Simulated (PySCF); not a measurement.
# Geometry relaxation, with input and output: C6H10O2S

- system: C6H10O2S, SMILES C=CCS(=O)(=O)CC=C
- method: PBE0-D3(BJ)/def2-SVP geometry optimisation from a GFN2-xTB Hessian, gas phase (PySCF 2.14.0)

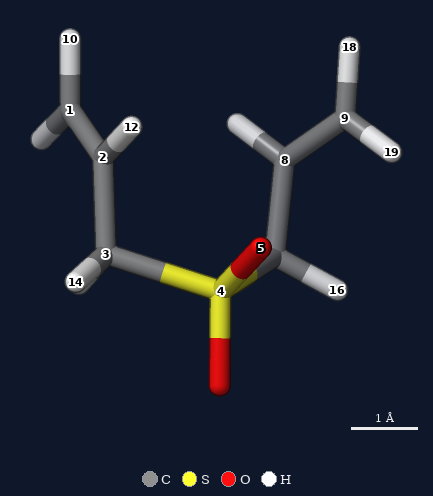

Figure 1. The input geometry (stick view, seen at a tilt; atoms are numbered from 1 in the order of the input).

### Key numbers

| quantity | value |
| --- | --- |
| outcome | converged |
| total energy | −782.208016 hartree |
| hardware | 1 CPU thread, shared host |
| wall time | 2.3 min |
| peak memory | 0.77 GiB |

### The input
```
{"job": {"kind": "geom", "xc": "PBE0", "basis": "def2-SVP", "d3": "d3bj", "grid": 1, "maxiter": 40}, "charge": 0, "multiplicity": 1}
C      1.996078     1.369005     0.294697
C      1.526004     0.542595    -0.624577
C      1.475211    -0.925560    -0.480837
S     -0.267854    -1.502471    -0.600223
O     -0.848326    -0.960791    -1.795960
O     -0.256839    -2.934057    -0.453282
C     -1.140356    -0.810755     0.869347
C     -1.287555     0.654899     0.740991
C     -2.188627     1.220392    -0.044575
H      2.001509     2.434958     0.150089
H      2.411756     1.010010     1.222581
H      1.113696     0.916366    -1.551034
H      1.859102    -1.287384     0.468733
H      1.964878    -1.439727    -1.305557
H     -0.555445    -1.125164     1.727277
H     -2.094040    -1.333083     0.853354
H     -0.584184     1.260672     1.295474
H     -2.255373     2.288700    -0.152300
H     -2.879439     0.630645    -0.621661
```

The first line tells a small driver script what to run in PySCF; the rest is the geometry in Å.

Launched with:
```bash
OMP_NUM_THREADS=1 python <driver script> task.json out
```

### Log
```
step      E/eV     max force
  0    -21284.77695   1.8247
  1    -21284.93829   0.6408
  2    -21284.96032   0.4390
  3    -21284.96110   0.3225
  4    -21284.96393   0.0806
  5    -21284.96410   0.0441
  6    -21284.96423   0.0414
  7    -21284.96426   0.0099
```

### Trajectory as extended XYZ (Å, eV, eV/Å), 8 frames, from step=0 to step=7
```
19
Properties=species:S:1:pos:R:3:forces:R:3 step=0 energy=-21284.77695
C     1.9961    1.3690    0.2947    0.1870   0.1000   0.0720
C     1.5260    0.5426   -0.6246    0.1370  -0.2900  -0.1320
C     1.4752   -0.9256   -0.4808   -0.9760   0.3400   0.1550
S    -0.2679   -1.5025   -0.6002    0.6040  -0.0410   0.9910
O    -0.8483   -0.9608   -1.7960   -0.6010   1.0940  -1.3310
O    -0.2568   -2.9341   -0.4533    0.1700  -1.5460   0.5080
C    -1.1404   -0.8108    0.8693    0.6630   0.3040  -0.7690
C    -1.2876    0.6549    0.7410   -0.0200  -0.1330   0.4470
C    -2.1886    1.2204   -0.0446   -0.1400   0.1230  -0.0290
H     2.0015    2.4350    0.1501   -0.0270   0.6310  -0.1410
H     2.4118    1.0100    1.2226    0.2140  -0.2480   0.5380
H     1.1137    0.9164   -1.5510   -0.1820   0.2720  -0.4360
H     1.8591   -1.2874    0.4687    0.2020  -0.2200   0.3660
H     1.9649   -1.4397   -1.3056    0.0580  -0.3610  -0.3510
H    -0.5554   -1.1252    1.7273    0.1750  -0.2120   0.4060
H    -2.0940   -1.3331    0.8534   -0.2920  -0.3760  -0.0980
H    -0.5842    1.2607    1.2955    0.2340   0.3000   0.2000
H    -2.2554    2.2887   -0.1523   -0.0100   0.6360  -0.0230
H    -2.8794    0.6306   -0.6217   -0.3970  -0.3730  -0.3720
19
Properties=species:S:1:pos:R:3:forces:R:3 step=1 energy=-21284.93829
C     2.1020    1.3724    0.2733    0.0410   0.0190   0.0190
C     1.5598    0.5532   -0.6230   -0.0280  -0.0960  -0.0500
C     1.4573   -0.9168   -0.4629   -0.3400   0.0650   0.0110
S    -0.2571   -1.5191   -0.6024    0.2300   0.1250   0.4200
O    -0.8254   -0.9794   -1.8243   -0.2070   0.3820  -0.4710
O    -0.2239   -2.9580   -0.4007    0.0820  -0.5030   0.1980
C    -1.1467   -0.8078    0.8292    0.1890   0.0410  -0.2790
C    -1.3507    0.6620    0.7480    0.1100  -0.1130   0.1410
C    -2.2713    1.2290   -0.0235   -0.1190   0.0930  -0.0710
H     2.1455    2.4450    0.1092    0.0090   0.2400  -0.0780
H     2.5279    1.0022    1.2028    0.1010  -0.1150   0.2340
H     1.1329    0.9442   -1.5457   -0.0660   0.1230  -0.1820
H     1.8468   -1.2848    0.4913    0.0720  -0.1020   0.1390
H     1.9458   -1.4588   -1.2839    0.0190  -0.1290  -0.1070
H    -0.5817   -1.1278    1.7095    0.0450  -0.1010   0.1470
H    -2.0888   -1.3697    0.7891   -0.0660  -0.1220  -0.0220
H    -0.6683    1.2815    1.3276    0.0940   0.1220   0.0970
H    -2.3738    2.3094   -0.0830   -0.0110   0.2100   0.0090
H    -2.9400    0.6326   -0.6383   -0.1560  -0.1400  -0.1540
19
Properties=species:S:1:pos:R:3:forces:R:3 step=2 energy=-21284.96032
C     2.1896    1.3762    0.2604   -0.2070  -0.2750  -0.2640
C     1.5492    0.5791   -0.6093    0.2150   0.2940   0.2450
C     1.4355   -0.8952   -0.4578   -0.0080   0.0350   0.0690
S    -0.2543   -1.5234   -0.5830    0.0420  -0.1840   0.0970
O    -0.8300   -1.0070   -1.8215   -0.0330   0.0740  -0.0610
O    -0.1811   -2.9642   -0.3406   -0.0020   0.0660  -0.0210
C    -1.1703   -0.8181    0.8183    0.0450  -0.0080   0.0140
C    -1.3864    0.6547    0.7506    0.0260   0.0140   0.0860
C    -2.2977    1.2233   -0.0388   -0.0650   0.0290  -0.0770
H     2.2626    2.4540    0.0955   -0.0200  -0.0050  -0.0260
H     2.6709    0.9809    1.1629   -0.0350  -0.0170  -0.0600
H     1.0722    0.9945   -1.5057    0.0500   0.0160   0.0630
H     1.8495   -1.2779    0.4865   -0.0010  -0.0080  -0.0050
H     1.9119   -1.4381   -1.2914    0.0040  -0.0150  -0.0230
H    -0.6372   -1.1514    1.7209   -0.0160  -0.0060  -0.0360
H    -2.1080   -1.3930    0.7448    0.0220   0.0080   0.0040
H    -0.7324    1.2806    1.3679   -0.0320  -0.0400  -0.0320
H    -2.4150    2.3096   -0.0725   -0.0040  -0.0160  -0.0130
H    -2.9389    0.6244   -0.6945    0.0210   0.0380   0.0400
19
Properties=species:S:1:pos:R:3:forces:R:3 step=3 energy=-21284.96110
C     2.1560    1.3734    0.2528    0.1590   0.2390   0.1470
C     1.5949    0.5633   -0.6402   -0.1390  -0.1870  -0.1450
C     1.4487   -0.9073   -0.4554    0.0800   0.0390  -0.0500
S    -0.2475   -1.5086   -0.5906   -0.0330   0.0130  -0.1090
O    -0.8143   -0.9608   -1.8228    0.0200  -0.0510   0.0740
O    -0.1923   -2.9522   -0.3662   -0.0150   0.0040  -0.0250
C    -1.1567   -0.8135    0.8161   -0.0590   0.0290   0.0530
C    -1.3896    0.6593    0.7586   -0.0430   0.0070  -0.0270
C    -2.3234    1.2269   -0.0091    0.0440   0.0070   0.0360
H     2.2521    2.4492    0.0621   -0.0170  -0.1390   0.0480
H     2.5552    0.9910    1.1982    0.0070   0.0380   0.0080
H     1.2012    0.9689   -1.5778   -0.0220  -0.0460  -0.0230
H     1.8410   -1.2785    0.5033    0.0010   0.0210  -0.0160
H     1.9248   -1.4833   -1.2703   -0.0140   0.0500   0.0510
H    -0.6190   -1.1500    1.7150   -0.0110   0.0170  -0.0330
H    -2.0895   -1.3986    0.7452    0.0330   0.0400   0.0040
H    -0.7253    1.2883    1.3595   -0.0090  -0.0190  -0.0030
H    -2.4485    2.3142   -0.0359    0.0120  -0.0760  -0.0050
H    -2.9776    0.6278   -0.6499    0.0060   0.0140   0.0150
19
Properties=species:S:1:pos:R:3:forces:R:3 step=4 energy=-21284.96393
C     2.1696    1.3746    0.2538    0.0040   0.0010   0.0050
C     1.5799    0.5643   -0.6260   -0.0080  -0.0240   0.0070
C     1.4485   -0.9059   -0.4484   -0.0030   0.0020  -0.0110
S    -0.2490   -1.5120   -0.5930   -0.0130   0.0770  -0.0200
O    -0.8118   -0.9598   -1.8238    0.0040  -0.0120   0.0070
O    -0.1985   -2.9557   -0.3770    0.0060  -0.0570   0.0110
C    -1.1609   -0.8144    0.8156   -0.0080   0.0040  -0.0080
C    -1.3881    0.6574    0.7530   -0.0170  -0.0150  -0.0240
C    -2.3200    1.2243   -0.0157    0.0310  -0.0160   0.0340
H     2.2463    2.4486    0.0710    0.0080   0.0180  -0.0080
H     2.6027    0.9941    1.1836    0.0130  -0.0070   0.0290
H     1.1513    0.9658   -1.5492   -0.0160   0.0120  -0.0310
H     1.8423   -1.2775    0.5087    0.0000  -0.0020   0.0040
H     1.9309   -1.4707   -1.2648    0.0010   0.0020  -0.0010
H    -0.6217   -1.1492    1.7127    0.0010  -0.0020   0.0080
H    -2.0951   -1.3944    0.7465    0.0000  -0.0030  -0.0040
H    -0.7172    1.2842    1.3461    0.0180   0.0220   0.0190
H    -2.4370    2.3093   -0.0543   -0.0010   0.0250   0.0070
H    -2.9819    0.6261   -0.6463   -0.0210  -0.0270  -0.0250
19
Properties=species:S:1:pos:R:3:forces:R:3 step=5 energy=-21284.96410
C     2.1723    1.3771    0.2515   -0.0150  -0.0180  -0.0240
C     1.5725    0.5693   -0.6254    0.0120   0.0250   0.0200
C     1.4436   -0.9011   -0.4505   -0.0130  -0.0010   0.0080
S    -0.2515   -1.5150   -0.5904    0.0140  -0.0270   0.0320
O    -0.8196   -0.9729   -1.8225   -0.0080   0.0160  -0.0210
O    -0.1923   -2.9587   -0.3677    0.0010   0.0190  -0.0040
C    -1.1651   -0.8177    0.8173    0.0170  -0.0080   0.0020
C    -1.3878    0.6547    0.7585    0.0220   0.0010   0.0230
C    -2.3083    1.2244   -0.0205   -0.0330   0.0060  -0.0280
H     2.2522    2.4513    0.0685   -0.0010   0.0030  -0.0040
H     2.6119    0.9949    1.1783    0.0030  -0.0060   0.0050
H     1.1376    0.9728   -1.5459   -0.0010   0.0070  -0.0020
H     1.8404   -1.2733    0.5052    0.0020  -0.0030   0.0020
H     1.9261   -1.4626   -1.2686    0.0020  -0.0060  -0.0080
H    -0.6300   -1.1565    1.7155   -0.0010  -0.0030  -0.0040
H    -2.1007   -1.3946    0.7430   -0.0030  -0.0040   0.0000
H    -0.7258    1.2797    1.3663   -0.0120  -0.0160  -0.0120
H    -2.4254    2.3104   -0.0541   -0.0030  -0.0030  -0.0010
H    -2.9600    0.6272   -0.6659    0.0160   0.0170   0.0170
19
Properties=species:S:1:pos:R:3:forces:R:3 step=6 energy=-21284.96423
C     2.1830    1.3784    0.2478   -0.0170  -0.0160  -0.0290
C     1.5768    0.5696   -0.6243    0.0140   0.0260   0.0290
C     1.4442   -0.9006   -0.4444    0.0050   0.0110  -0.0030
S    -0.2501   -1.5128   -0.5914   -0.0010  -0.0020  -0.0010
O    -0.8137   -0.9663   -1.8241    0.0010   0.0020   0.0010
O    -0.1919   -2.9569   -0.3731    0.0010  -0.0020   0.0000
C    -1.1690   -0.8197    0.8144   -0.0010  -0.0030   0.0010
C    -1.3922    0.6527    0.7561   -0.0060  -0.0030  -0.0030
C    -2.3187    1.2232   -0.0160    0.0040   0.0040   0.0070
H     2.2670    2.4521    0.0602   -0.0040  -0.0180   0.0000
H     2.6249    0.9976    1.1745   -0.0020  -0.0010  -0.0050
H     1.1398    0.9716   -1.5447    0.0040   0.0010   0.0050
H     1.8370   -1.2705    0.5139    0.0010  -0.0010   0.0000
H     1.9297   -1.4656   -1.2589   -0.0020   0.0030   0.0020
H    -0.6365   -1.1593    1.7141   -0.0020   0.0000  -0.0070
H    -2.1041   -1.3974    0.7362    0.0070   0.0030  -0.0010
H    -0.7245    1.2770    1.3567    0.0050   0.0050   0.0070
H    -2.4352    2.3092   -0.0501    0.0010  -0.0020   0.0020
H    -2.9764    0.6269   -0.6543   -0.0060  -0.0050  -0.0040
19
Properties=species:S:1:pos:R:3:forces:R:3 step=7 energy=-21284.96426
C     2.1801    1.3774    0.2482    0.0010  -0.0050   0.0010
C     1.5760    0.5691   -0.6246   -0.0020   0.0020   0.0020
C     1.4448   -0.9010   -0.4454    0.0030   0.0000  -0.0010
S    -0.2496   -1.5132   -0.5910   -0.0030   0.0050  -0.0080
O    -0.8132   -0.9668   -1.8239    0.0020  -0.0040   0.0060
O    -0.1920   -2.9571   -0.3715    0.0000   0.0010  -0.0020
C    -1.1676   -0.8188    0.8145   -0.0040   0.0000   0.0020
C    -1.3917    0.6536    0.7567   -0.0020  -0.0010  -0.0030
C    -2.3173    1.2241   -0.0165    0.0040  -0.0020   0.0050
H     2.2621    2.4508    0.0615    0.0010   0.0030   0.0000
H     2.6220    0.9962    1.1748   -0.0020   0.0010  -0.0040
H     1.1394    0.9714   -1.5451    0.0010   0.0000   0.0040
H     1.8387   -1.2713    0.5124   -0.0010   0.0010  -0.0030
H     1.9293   -1.4657   -1.2606    0.0000   0.0030   0.0000
H    -0.6348   -1.1585    1.7138    0.0000  -0.0010  -0.0010
H    -2.1025   -1.3968    0.7368    0.0020   0.0010   0.0000
H    -0.7254    1.2781    1.3592    0.0010   0.0000   0.0020
H    -2.4342    2.3100   -0.0501    0.0000  -0.0020   0.0020
H    -2.9737    0.6277   -0.6566   -0.0010  -0.0010   0.0000
```

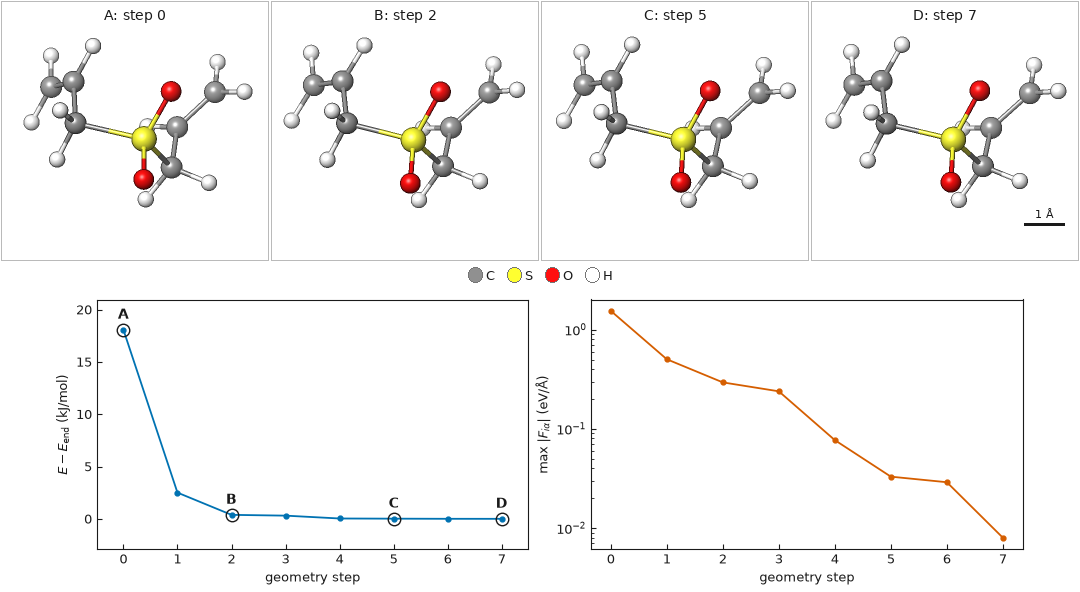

Figure 2. Frames of the relaxation (ball-and-stick view, seen at a tilt) above the curves, on which the letters mark them (steps are counted from 0).

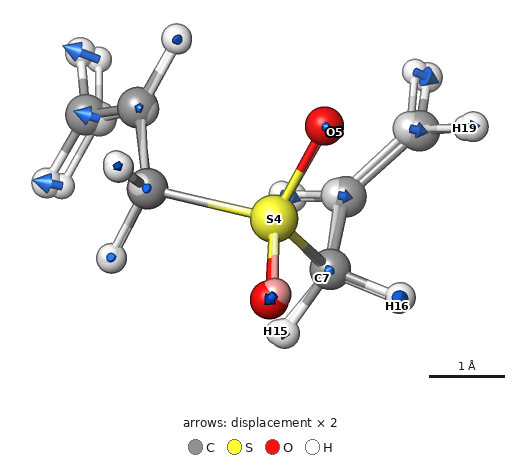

Figure 3. Start (faint) and end (solid) with the displacements as blue arrows, magnified 2 times (ball-and-stick view, seen at a tilt). The two geometries are laid on each other by the best rigid fit. After 7 geometry steps the energy has fallen by 18.1 kJ/mol. Largest force component: 1.5 eV/Å at the start, 0.008 eV/Å at the end. The largest move after the best rigid fit is that of H10, 0.28 Å. Largest moves by element: H 0.28 Å, C 0.19 Å, O 0.11 Å, S 0.02 Å. Among the contacts that change: C3–S4 1.840 → 1.807 Å, S4–C7 1.844 → 1.817 Å, S4–O5 1.435 → 1.462 Å, C1–H10 1.076 → 1.093 Å. Among the angles that change: S4–C7–C8 110.5° → 115.1°, C2–C3–S4 109.8° → 114.1°, O5–S4–O6 117.6° → 120.7°. (Atoms are counted from 1 in the order of the input.)

Hardware used: one thread of Arm Neoverse V2. The machine was shared with other jobs.
